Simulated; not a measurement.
**Bi2Te3: single-point calculation**

The run: single-point calculation of Bi2Te3 (5 atoms in the cell). Method and program: DFT r2SCAN, scalar-relativistic, plane waves, PAW, no spin polarisation.

Figures and captions count atoms from 1; the log counts them from 0 in places.

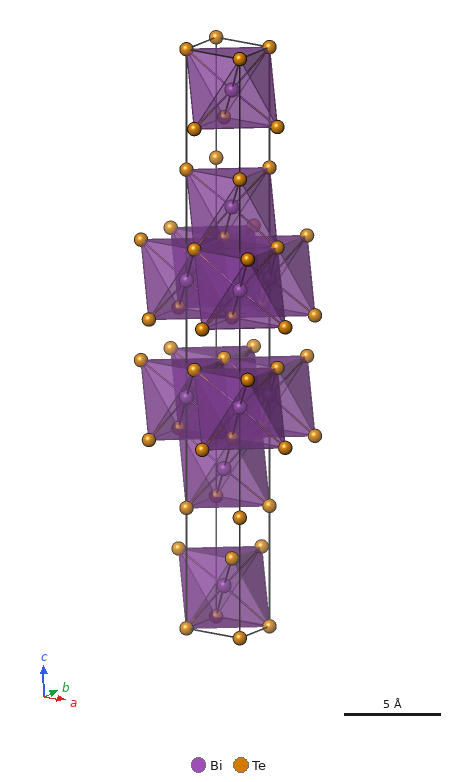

Fig. 1: The structure as given in the input (polyhedral view of the cell 3 times as large as that of the calculation, set on its symmetry axes, seen slightly off an axis; polyhedra are completed across the faces of the cell).

Input file
```yaml
crystal:
  lattice:
    - [2.191963565, 1.2655307543, 10.1752982818]
    - [-2.191963565, 1.2655307543, 10.1752982818]
    - [0.0, -2.5310615087, 10.1752982818]
  atoms:
    - { symbol: Bi, position: [0.399, 0.399, 0.399] }
    - { symbol: Bi, position: [0.601, 0.601, 0.601] }
    - { symbol: Te, position: [0.0, 0.0, 0.0] }
    - { symbol: Te, position: [0.208, 0.208, 0.208] }
    - { symbol: Te, position: [0.792, 0.792, 0.792] }
basis:
  ecutwfc: 500
  ecutrho_ratio: 4
kpoints:
  mp_grid: { grid: [8, 8, 8] }
hamiltonian:
  xc: r2scan
scf:
  occupations: { method: gaussian, width: 0.05 }
output:
  forces: true
  stress: true
  eigenvalues: true
```

Hardware: 8 threads of Intel Xeon @ 2.50GHz (Skylake/Cascade Lake), 189 GiB of memory available, shared host.

Launched with:
```bash
dft run input.yaml --threads 8 --pin off --max-ram 15360MiB --backend cpu --events-out ev --progress --plain --runs-dir out
```

What the program printed
```
basis.fft_grid_basis auto: the FFT boxes are laid along the combinations [[1, 0, -1], [0, 1, -1], [0, 0, 1]] of the cell's own vectors, 4.384, 4.384 and 10.485 Å long. The dense box has 32×32×80 points. Along the cell's own vectors, as sized, it would have 80×80×80, 6.25 times as many. Of the 12 symmetry operations that the crystal satisfies within crystal.symmetry.tolerance (time reversal apart; of a slab, those that keep its plane) the dense box along the cell's own vectors carries 12, and the one as laid loses 8 of those. basis.fft_grid_basis: typed keeps the cell's own vectors: state it where this run's energies or levels are differenced outside the engine with another run's, or held beside a run that keeps those vectors.
Engine: dft, x86_64-unknown-linux-gnu
Pseudopotentials: kind: paw
Pseudopotential: Bi, paw, valence charge 15, recommended cutoff 500 eV (meta_gga), Bi.paw
Pseudopotential: Te, paw, valence charge 16, recommended cutoff 500 eV (meta_gga), Te.paw
Functional definition: r2SCAN
  parameter k0 = 0.174
  parameter k1 = 0.065
  parameter a1 = 4.9479
  exchange = r2scan_x(k0 = k0, k1 = k1, a1 = a1)
  correlation = r2scan_c
Crystal: 5 atoms, lattice volume = 169.357 Å³
Basis set: ecut = 500 eV, 4261 PW (Γ), FFT grids on a1−a3, a2−a3, a3, exchange–correlation on 128×128×320 points (64 copies of the dense FFT grid, shifted against one another)
Bands: 47, of which v1, the nominal top of the filled ones, is band 39 counted from 1 (38 counted from 0)
Symmetry: 12 space group operations
Space group: R-3m (ITA 166), of the structure as read, at distance tolerance 5.5e-5 Å
k-points: 65 of 512
Non-local potential: Bi, projectors of the file, l = 0: 2, l = 1: 2, l = 2: 2, l = 3: 2
Non-local potential: Te, projectors of the file, l = 0: 2, l = 1: 2, l = 2: 2, l = 3: 2
PAW form: soft (Blöchl's): semilocal exchange-correlation on the pseudo side does not see the compensation charge
PAW frozen core: Bi, regenerated for the run's functional (the file was generated under x = pbe(κ = 0.804, μ = 0.2195149727645171), c = pbe(β = 0.06672455060314922))
PAW frozen core: Te, regenerated for the run's functional (the file was generated under x = pbe(κ = 0.804, μ = 0.2195149727645171), c = pbe(β = 0.06672455060314922))
PAW one-centre angular grid: Bi, 590 points (default); XC on 160 Gauss nodes
PAW one-centre angular grid: Te, 590 points (default); XC on 160 Gauss nodes
Initial density: superposition of atomic densities (neutral atoms: chi_scale 0, normalization atom), corrected by the library's trained network
Initial wavefunctions: pseudopotential atomic-orbital guess
Functional: x = r2scan, c = r2scan; τ floored in thin density (d = 2e-4 eV/Å³)
SCF iter   1: F=—  HF=-45807.765870 eV  |F-HF|=—  |Δ(HF+E_count)|=         —  Δρ=3.29e-3  dr2=3.07e-2  dr2_τ=4.70e-3  ethr=1.77e-3  ⟨swp⟩=9.9  Hψ=14129  notcnv=0  defer=5
preconditioner: auto → Resta (q_TF=auto, 2.398 Å⁻¹)  ε∞=3.9  [insulator: Δε(μ)=0.558 eV  Ē_g=8.838 eV  σ=0.050 eV  W_gap=1.00  n_scr=42 (ndim 8)  ℏωp=15.1 eV  f_vac=0.013  D(μ)=0.00/eV (n_scr^D=0)  ε∞_Penn≈3.9]
SCF iter   2: F=—  HF=-45807.781086 eV  |F-HF|=—  |Δ(HF+E_count)|=   1.52e-2  Δρ=1.86e-3  dr2=6.93e-3  dr2_τ=1.90e-4  ethr=3.94e-5  ⟨swp⟩=2.1  Hψ=4594  notcnv=0  defer=113
SCF iter   3: F=—  HF=-45807.781930 eV  |F-HF|=—  |Δ(HF+E_count)|=   8.45e-4  Δρ=9.73e-4  dr2=2.32e-3  dr2_τ=3.75e-5  ethr=8.88e-6  ⟨swp⟩=2.4  Hψ=5056  notcnv=0  defer=113
SCF iter   4: F=—  HF=-45807.782302 eV  |F-HF|=—  |Δ(HF+E_count)|=   3.72e-4  Δρ=1.85e-4  dr2=6.05e-5  dr2_τ=2.87e-6  ethr=2.98e-6  ⟨swp⟩=2.0  Hψ=3514  notcnv=0  defer=113
SCF iter   5: F=—  HF=-45807.782380 eV  |F-HF|=—  |Δ(HF+E_count)|=   7.77e-5  Δρ=5.73e-5  dr2=6.11e-6  dr2_τ=1.77e-7  ethr=7.75e-8  ⟨swp⟩=2.5  Hψ=4624  notcnv=0  defer=113
SCF iter   6: F=—  HF=-45807.782383 eV  |F-HF|=—  |Δ(HF+E_count)|=   2.82e-6  Δρ=1.29e-5  dr2=5.21e-7  dr2_τ=9.35e-9  ethr=7.83e-9  ⟨swp⟩=3.0  Hψ=5391  notcnv=0  defer=113
SCF iter   7: F=-45807.782383 eV  HF=-45807.782383 eV  |F-HF|=1.72e-9  |Δ(HF+E_count)|=   7.35e-8  Δρ=4.37e-6  dr2=3.24e-8  dr2_τ=5.71e-10  ethr=1.28e-10  ⟨swp⟩=11.2  Hψ=14439  notcnv=0
SCF 1 converged in 7 iterations: F = -45807.782383 eV  dr2 = 3.24e-8
  greatest PAW one-centre occupation: 0.997 electrons in one spin orbital (limit 2), on the Te atom at site 4 (counted from 0), in its partial waves of l = 2
SCF converged after 7 iterations
Free energy (F): -45807.782383 eV
Harris-Foulkes:  -45807.782383 eV  (|F-HF|=1.72e-9)
Internal energy: -45807.782383 eV  (E = F + TS)
E sigma→0 (E₀):  -45807.782383 eV
Fermi energy:    9.521682 eV
--- Per-component energies (eV) ---
  E_band       = -1049.832129
  E_kinetic    = 1140.551266
  E_local      = -6835.138471  (includes V_loc(G=0)·N_el)
  E_nonlocal   = 194.041953
  E_hartree    = 3411.058716
  E_xc         = -627.645710
  E_vxc        = -648.094129  (∫ρ·V_xc dr)
  E_paw        = -35435.897491  (= ΣΔE_a)
  E_vpaw       = -1765.193228  (= ΣTr[D̂ρ^β])
  E_aug_tail   = -0.000600  (compensation charges beyond the density's cutoff)
  E_vtau       = 41.886227  (kinetic-family band-sum trace: ∫τ·v_τ [+ j·A + Jᵃ·Aᵃ] dr)
  E_ewald      = -7657.357706
  E_core_change = 2.605661  (= ΣΔE_core)
  E_smearing   = -0.000000  (= −TS)
  E_closure    = -0.000000  (closes the sum)
  Σ components = -45807.782383   (vs F -45807.782383, Δ=0.00e0)
--- Forces (eV/Å), atoms counted from 1 ---
  atom   1  Bi     0.00000000    -0.00000000     0.61267910
  atom   2  Bi    -0.00000000     0.00000000    -0.61267910
  atom   3  Te    -0.00000000     0.00000000     0.00000000
  atom   4  Te     0.00000000    -0.00000000     0.70988158
  atom   5  Te    -0.00000000     0.00000000    -0.70988158
  max |Σ_I F_I| component: 2.22e-16 eV/Å
--- Stress (GPa, compression-positive) ---
        0.858144       0.000000       0.000000
        0.000000       0.858144       0.000000
        0.000000       0.000000       0.270874
  P = ⅓ Tr σ = 0.6624 GPa (6.624 kbar)
--- Band table (eV; the first three rows and the last of 65) ---
  k-point 0: bands = ["-28.3526", "-28.3526", "-28.3492", "-28.3461", "-28.3423", "-28.3423", "-28.3350", "-28.3350", "-28.3337", "-28.3337", "-28.3312", "-28.3278", "-28.3278", "-28.2997", "-28.2997", "-14.8657", "-14.8657", "-14.8633", "-14.8633", "-14.8585", "-14.8570", "-14.8537", "-14.8537", "-14.8521", "-14.8521", "-4.6624", "-3.7491", "-2.7515", "-0.0334", "0.4523", "6.7839", "6.9993", "7.2834", "7.2834", "7.4643", "7.4643", "8.3000", "8.3000", "9.2442", "9.7991", "9.8521", "9.8521", "11.4467", "11.4467", "11.5023", "14.4174", "14.7648"]
  k-point 1: bands = ["-28.3527", "-28.3525", "-28.3488", "-28.3463", "-28.3424", "-28.3422", "-28.3351", "-28.3348", "-28.3337", "-28.3336", "-28.3311", "-28.3279", "-28.3279", "-28.2997", "-28.2995", "-14.8671", "-14.8645", "-14.8641", "-14.8617", "-14.8574", "-14.8562", "-14.8544", "-14.8537", "-14.8528", "-14.8517", "-4.5184", "-3.6316", "-2.6433", "-0.1570", "0.3385", "6.0096", "6.2047", "6.8004", "6.9836", "7.6960", "7.8043", "7.8811", "8.2682", "8.3788", "10.5076", "10.6276", "10.7323", "11.3034", "11.3237", "11.7250", "13.9494", "14.5179"]
  k-point 2: bands = ["-28.3528", "-28.3522", "-28.3479", "-28.3468", "-28.3428", "-28.3418", "-28.3353", "-28.3345", "-28.3336", "-28.3333", "-28.3309", "-28.3281", "-28.3279", "-28.2997", "-28.2990", "-14.8711", "-14.8681", "-14.8615", "-14.8588", "-14.8578", "-14.8552", "-14.8536", "-14.8519", "-14.8515", "-14.8503", "-4.0948", "-3.3073", "-2.3422", "-0.6231", "0.0096", "5.1183", "5.4634", "5.7762", "6.2983", "6.9510", "7.0923", "8.1172", "8.3194", "8.5478", "10.3761", "10.6643", "10.7715", "11.8343", "11.9865", "13.1134", "13.2710", "15.0943"]
  k-point 64: bands = ["-28.3526", "-28.3526", "-28.3492", "-28.3461", "-28.3423", "-28.3423", "-28.3350", "-28.3350", "-28.3337", "-28.3337", "-28.3312", "-28.3278", "-28.3278", "-28.2997", "-28.2997", "-14.8657", "-14.8657", "-14.8633", "-14.8633", "-14.8584", "-14.8571", "-14.8537", "-14.8537", "-14.8521", "-14.8521", "-4.5239", "-4.1219", "-2.1059", "-1.0622", "1.1836", "6.1103", "7.1993", "7.1993", "7.7468", "7.8420", "7.8420", "7.8694", "7.8694", "8.7362", "10.3812", "10.3812", "10.4208", "10.9445", "10.9445", "11.1471", "14.1600", "15.1379"]
```

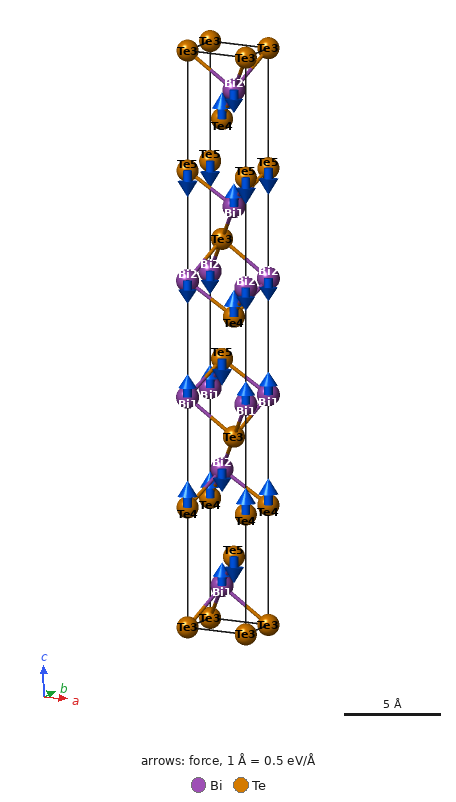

Fig. 2: Forces on the atoms as blue arrows (ball-and-stick view of the cell 3 times as large as that of the calculation, set on its symmetry axes, seen slightly off an axis; atoms are numbered from 1 in the order of the input). The largest act on Te4, Te5 (0.71 eV/Å); Bi1, Bi2 (0.61 eV/Å). The geometry is not a stationary point of this energy.

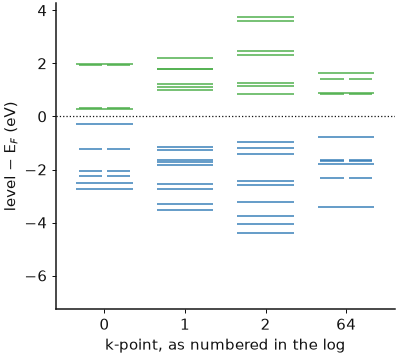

Fig. 3: Kohn–Sham levels near the Fermi level (dotted) at the few k-points that the log prints; levels within 0.02 eV of each other stand side by side. Among these points the highest filled and lowest empty levels are 0.55 eV apart, which is the gap on the mesh.

Key numbers

| quantity | value |
| --- | --- |
| outcome | converged |
| space group (tolerance 0.01 Å) | R-3m (166) |
| electrons treated | 78 |
| free energy | −45807.7824 eV |
| Fermi energy | 9.522 eV |
| gap on the k-point mesh | 0.55 eV |
| pressure | 0.66 GPa |
| largest force (length of the vector) | 0.710 eV/Å |
| wall time | 20 s (CPU time 2.1 min) |
| peak memory | 1.4 GiB |

Remarks

Spin–orbit coupling is left out, which matters for Bi.
